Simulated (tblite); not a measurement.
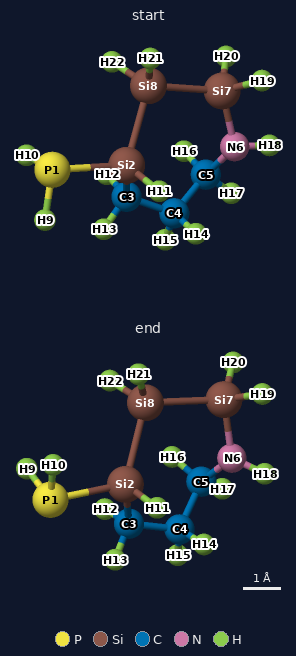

The structure of C3H14NPSi3 before (top) and after (bottom) a relaxation, at one scale.

Style: ball-and-stick. Shown at a tilt.

These are results of GFN2-xTB geometry optimisation, gas phase in tblite 0.8.0, not measurements. 

Q: Summarise the run.

A: Over 230 geometry steps the energy falls by 0.521 eV. The largest moves after the best rigid fit, 2.06 Å, are those of H9 and H10. By element the largest moves are H 2.06 Å, P 0.53 Å, C 0.40 Å, Si 0.29 Å, N 0.12 Å. Near-neighbour distances that change, for instance: Si2–Si8 2.292 → 2.346 Å, Si2–C3 1.867 → 1.916 Å, P1–H10 1.414 → 1.380 Å, P1–H9 1.416 → 1.382 Å. Bond angles that change, for instance: N6–Si7–Si8 114.2° → 101.1°, Si7–N6–H18 106.8° → 119.8°, N6–Si7–H20 106.0° → 114.1°. Among other motions, torsion angles change about P1–Si2 by about 125°.

Cost: the GFN2-xTB geometry optimisation behind this (22 atoms in its input) needed 5.2 s of wall time on one thread of Arm Neoverse N1, with a peak memory of 0.18 GiB. The host was shared, so the time is rough.
